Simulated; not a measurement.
**Single-point calculation of EuZn**

- system: EuZn (2 atoms in the cell)
- method: DFT PBE+U, scalar-relativistic, plane waves, PAW, Ueff = 6 eV on Eu f, spin-polarised

It belongs to a series of runs on one base structure; here: states of the whole zone by energy, transport at constant relaxation time. Figures and captions count atoms from 1; the log counts them from 0 in places.

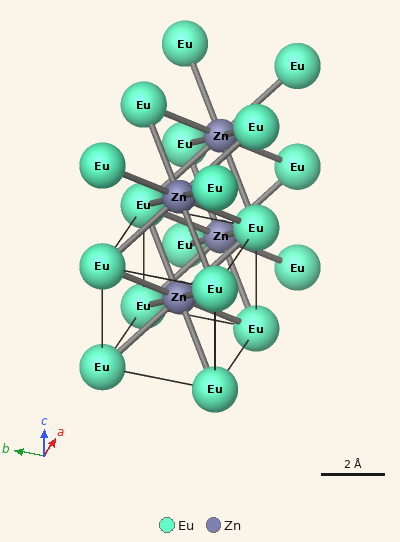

*The input geometry (ball-and-stick view of the cell of the calculation, repeated 2 × 1 × 2, seen at an oblique angle). An atom can appear more than once, as a periodic image.*

The input
```yaml
crystal:
  lattice:
    - [3.8079979286, 0.0, 0.0]
    - [0.0, 3.8079979286, 0.0]
    - [0.0, 0.0, 3.8079979286]
  atoms:
    - { symbol: Eu, position: [0.0, 0.0, 0.0], spin: 7.65 }
    - { symbol: Zn, position: [0.5, 0.5, 0.5] }
basis:
  ecutwfc: 420
  ecutrho_ratio: 4
kpoints:
  mp_grid: { grid: [8, 8, 8] }
hamiltonian:
  xc: pbe
  hubbard: { sites: [{ species: Eu, l: f, u_eff: 6.0 }] }
scf:
  occupations: { method: gaussian, width: 0.05 }
  lower_state_search: "off"
output:
  forces: true
  stress: true
  eigenvalues: true
  populations: true
  hubbard: { sites: [{ species: Eu, l: f }] }
  states_by_energy: { minimum_broadening: 0.05 }
magnetization:
  spin_polarized: true
checkpoint:
  read: start.run
  write: ck
  compress: false
  write_wavefunctions: false
  write_every: 100000
```

Run on 4 threads of Arm Neoverse V1, 24 GiB of memory available, shared host.

Launch command:
```bash
dft run input.yaml --threads 4 --pin off --max-ram 9216MiB --backend cpu --events-out ev --progress --plain --runs-dir out
```

Output
```
Eu: projections on atomic orbitals take those of the free atom [Kr 4d10] 4f7 5s2 5p6 5d0 6s2, of charge +0.00 (hamiltonian.pseudopotentials.projection_atoms); the dataset's partial waves leave at most 1.0e-3 of an orbital's norm unspanned inside its sphere
Zn: projections on atomic orbitals take those of the free atom [Ar] 3d10 4s2, of charge +0.00 (hamiltonian.pseudopotentials.projection_atoms); the dataset's partial waves leave at most 6.8e-7 of an orbital's norm unspanned inside its sphere
Engine: dft, aarch64-unknown-linux-gnu
Pseudopotentials: kind: paw
Pseudopotential: Eu, paw, valence charge 17, recommended cutoff 420 eV (normal), Eu.paw
Pseudopotential: Zn, paw, valence charge 12, recommended cutoff 420 eV (normal), Zn.paw
Functional definition: PBE
  parameter kappa = 0.804
  parameter beta = 0.06672455060314922
  exchange = pbe_x(kappa = kappa, mu = beta*pi^2/3)
  correlation = pbe_c(beta = beta)
Crystal: 2 atoms, lattice volume = 55.219 Å³
Basis set: ecut = 420 eV, 1045 PW (Γ), exchange–correlation on 54×54×54 points (8 copies of the dense FFT grid, shifted against one another)
Bands: 23, of which v1, the nominal top of the filled ones, is band 15 counted from 1 (14 counted from 0)
Symmetry: 48 space group operations
Space group: Pm-3m (ITA 221), of the structure as read, at distance tolerance 3.8e-5 Å
Magnetic group: BNS 221.92 (UNI 1594), of the structure as read, at distance tolerance 3.8e-5 Å
k-points: 35 of 512
Non-local potential: Eu, projectors of the file, l = 0: 3, l = 1: 2, l = 2: 2, l = 3: 3
Non-local potential: Zn, projectors of the file, l = 0: 2, l = 1: 2, l = 2: 3, l = 3: 1
PAW form: soft (Blöchl's): semilocal exchange-correlation on the pseudo side does not see the compensation charge
PAW one-centre angular grid: Eu, 590 points (default); XC on 64 Gauss nodes
PAW one-centre angular grid: Zn, 590 points (default); XC on 64 Gauss nodes
Initial density: read from a saved state, or passed on in memory by an earlier SCF of this step, an earlier step, the calling program or the single point that the run made first
Stability of the state it starts from, as read at its close in the collinear treatment: not read negative (Ritz values of 1 − χ₀K, real part plus size of imaginary part, from 0.87 to 1.1, by its mixing steps under the symmetry group of the SCF that read it); nothing settles its magnetic order
Starting moments: Σ|m| = 7.65 μB on 1 of 2 sites; this step starts from the density that it was given
Initial wavefunctions: pseudopotential atomic-orbital guess
Functional: x = pbe(κ = 0.804, μ = 0.2195149727645171), c = pbe(β = 0.06672455060314922)
iter 1 solved again at ethr=9.52e-9 eV; its pass at ethr=3.10e-3 eV (dr2=2.76e-6 eV) is discarded
SCF iter   1: F=—  HF=-12085.816380 eV  |F-HF|=—  |Δ(HF+E_count)|=         —  Δρ=1.17e-7 (↑1.17e-7 ↓6.93e-8)  dr2=3.60e-12  dr2_m=3.47e-12  M=7.213 μB ∫|m|=7.216 μB  β_m=0.30  ethr=9.52e-9  ⟨swp⟩=4.0  Hψ=13290  notcnv=0
eigensolver tolerance schedule: the retry pair's looser diagonalisation over-reported the residual by 767019.64 of it (diagonalisation noise at an unbounded share of the residual, at the tolerance the schedule requests for it); recorded, not acted on — ethr = c·dr2/N_el stays at c = 1.0e-1
preconditioner: auto → Kerker (q_TF=auto, 2.451 Å⁻¹)  [metal: Δε(μ)=0.053 eV  Ē_g=12.792 eV  σ=0.050 eV  W_gap=0.50  n_scr=18 (ndim 8)  ℏωp=26.0 eV  f_vac=0.000  D(μ)=0.90/eV (n_scr^D=6)]
spin=Collinear: Kerker preconditioning applied to the charge; magnetization (m = ρ↑ − ρ↓) channel mixes plain (no charge-response kernel on spin).
SCF iter   2: F=-12085.816380 eV  HF=-12085.816380 eV  |F-HF|=1.82e-12  |Δ(HF+E_count)|=   9.65e-8  Δρ=6.58e-8 (↑6.58e-8 ↓5.52e-8)  dr2=3.55e-12  dr2_m=1.35e-12  M=7.213 μB ∫|m|=7.216 μB  ethr=1.00e-12  ⟨swp⟩=5.6  Hψ=5361  notcnv=0
SCF 1 converged in 2 iterations: F = -12085.816380 eV  dr2 = 3.55e-12
  greatest PAW one-centre occupation: 1.001 electrons in one spin orbital (limit 2), on the Eu atom at site 0 (counted from 0), in its partial waves of l = 0
NSCF: frozen V_eff on 8 k-points
SCF converged after 2 iterations
Magnetization: 7.2130 μB (18.1065 up, 10.8935 down)
Absolute magnetization: 7.2167 μB (∫|ρ↑−ρ↓|, with the PAW one-centre terms)
Spin contamination: 0.0085 ħ² per cell (⟨S²⟩ above its minimum at these occupations)
Per-site moments (μB) at R_I (Å): [(6.955349179324498, 1.360351964287025), (0.03374971310501947, 1.360351964287025)]
Free energy (F): -12085.816380 eV
Harris-Foulkes:  -12085.816380 eV  (|F-HF|=1.82e-12)
Internal energy: -12085.815259 eV  (E = F + TS)
E sigma→0 (E₀):  -12085.815820 eV
Entropy (-TS):   -0.001120 eV (-0.560 meV/atom)
Fermi energy:    9.691807 eV
--- Per-component energies (eV) ---
  E_band       = -2.940355
  E_kinetic    = 480.547461
  E_local      = -3689.961188  (includes V_loc(G=0)·N_el)
  E_nonlocal   = 1089.413521
  E_hartree    = 1504.415186
  E_xc         = -313.433055
  E_vxc        = -253.365092  (∫ρ·V_xc dr)
  E_hubbard    = 0.113336  (on-site DFT+U / exact-exchange correction)
  E_vhub       = -20.699075  (the Hubbard potential's part of the band-sum identity)
  E_paw        = -8215.456397  (= ΣΔE_a)
  E_vpaw       = -617.706101  (= ΣTr[D̂ρ^β])
  E_aug_tail   = -0.000328  (compensation charges beyond the density's cutoff)
  E_ewald      = -2941.453794
  E_smearing   = -0.001120  (= −TS)
  E_closure    = -0.000000  (closes the sum)
  Σ components = -12085.816380   (vs F -12085.816380, Δ=0.00e0)
--- Forces (eV/Å), atoms counted from 1 ---
  atom   1  Eu     0.00000000     0.00000000     0.00000000
  atom   2  Zn    -0.00000000     0.00000000     0.00000000
  max |Σ_I F_I| component: 1.84e-29 eV/Å
--- Stress (GPa, compression-positive) ---
        0.098963       0.000000       0.000000
        0.000000       0.098963       0.000000
        0.000000       0.000000       0.098963
  P = ⅓ Tr σ = 0.0990 GPa (0.990 kbar)
--- Band table (eV; the first three rows and the last of 70) ---
  k-point 0 ↑: bands = ["-31.0237", "-9.7549", "-9.7549", "-9.7549", "2.6472", "2.6472", "2.7675", "2.7675", "2.7675", "3.3675", "7.3386", "7.3386", "7.3386", "7.3609", "7.3609", "7.3609", "7.4615", "10.1890", "10.1890", "14.1637", "14.1637", "14.1637", "14.6183"]
  k-point 1 ↑: bands = ["-31.0215", "-9.8065", "-9.7504", "-9.7504", "2.6506", "2.6657", "2.7641", "2.7641", "2.7681", "3.5754", "7.3149", "7.3499", "7.3521", "7.3521", "7.3711", "7.3711", "7.4595", "10.0740", "10.2606", "13.2416", "13.2416", "13.5731", "14.6449"]
  k-point 2 ↑: bands = ["-31.0160", "-9.9283", "-9.7395", "-9.7395", "2.6586", "2.7087", "2.7562", "2.7562", "2.7695", "4.1662", "7.2631", "7.3239", "7.3695", "7.3695", "7.4122", "7.4122", "7.4551", "9.2956", "10.4449", "12.3204", "12.3204", "13.6219", "14.7106"]
  k-point 34 ↓: bands = ["-27.8228", "-7.6785", "-7.6785", "-7.6785", "2.7331", "2.7331", "2.7331", "2.8556", "2.8556", "8.5563", "8.7282", "8.7282", "8.7282", "15.7090", "15.7090", "15.7090", "17.6861", "17.6861", "18.1447", "18.1447", "18.1447", "18.1649", "18.1649"]
Occupation matrices written to [file]
--- Löwdin populations: 2 sites ---
  site symbol       q [e]    m [muB]
     0     Eu     17.7500     7.2220
     1     Zn     11.0328    -0.0135
  spilling = 0.007490 (of n_electrons = 29.000000)
--- Occupation matrices: 1 shell (run DFT+U table (all-electron-ortho-atomic); ε = 6.05e-6) ---
  Eu0 f_4F: site group Oh (m-3m)
  Eu0 f_4F up     Tr n = 6.9687  λ = 0.993 0.995 0.995 0.995 0.996 0.996 0.996  [xyz 1.00 (A2u 1.00) A2u(1.00) | 3× z(x2-y2) 0.33 (T2u 1.00) T2u(1.00) | 3× z3 0.33 (T1u 1.00) T1u(1.00)]
  Eu0 f_4F dn     Tr n = 0.0066  λ = 0.001 0.001 0.001 0.001 0.001 0.001 0.001  [3× z3 0.33 (T1u 1.00) T1u(1.00) | xyz 1.00 (A2u 1.00) A2u(1.00) | 3× z(x2-y2) 0.33 (T2u 1.00) T2u(1.00)]
  Tr n, λ and their labels are of the run-group-symmetrised matrices; stabiliser: 48 of 96 elements of G0×{1,Θ} (closed), max defect 3.9e-15 at τ = 1.3e-6
```

File populations.tsv
```
# site	symbol	l	j	q_up	q_dn
# orbitals = lowdin
# n_electrons = 29.000000
# spilling = 0.007490
# projection_atom_Eu: [Kr 4d10] 4f7 5s2 5p6 5d0 6s2
# projection_atom_Zn: [Ar] 3d10 4s2
0	Eu	0_5S	-	0.972852	0.974634
0	Eu	0_6S	-	0.437662	0.399996
0	Eu	1_5P	-	2.987975	2.978951
0	Eu	2_5D	-	1.115381	0.902335
0	Eu	3_4F	-	6.972135	0.008085
1	Zn	0_4S	-	0.530605	0.544589
1	Zn	2_3D	-	4.979021	4.978568
```

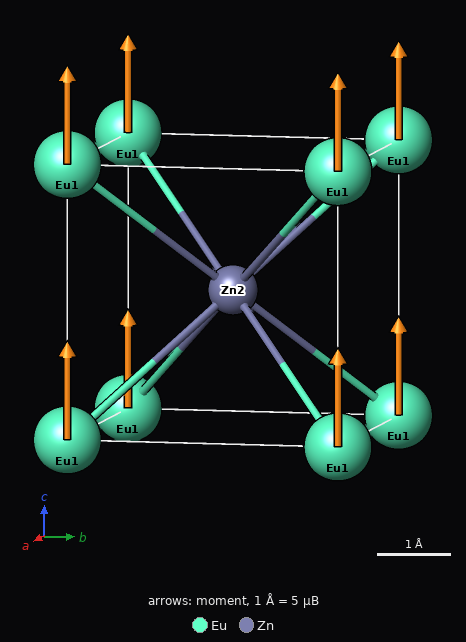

*Magnetic moments of the sites as orange arrows (ball-and-stick view of the cell of the calculation, seen slightly off an axis; atoms are numbered from 1 in the order of the input); small moments hardly show. The run is collinear, so the axis drawn is arbitrary.*

Site moments: Eu1 (6.96 μB). They are counted near the atoms and needn't add up to the moment of the cell.

Key numbers

```tsv
quantity	value
outcome	converged
space group (tolerance 0.01 Å)	Pm-3m (221)
electrons treated	29
free energy	−12085.8164 eV
Fermi energy	9.692 eV
gap on the k-point mesh	none (metallic)
net moment of the cell	7.21 μB
integrated absolute moment	7.22 μB
pressure	0.10 GPa
largest force (length of the vector)	under 0.001 eV/Å
wall time	37 s (CPU time 2.4 min)
peak memory	0.73 GiB
```

DFT+U on an f shell has many self-consistent states, and spin–orbit coupling is left out here.
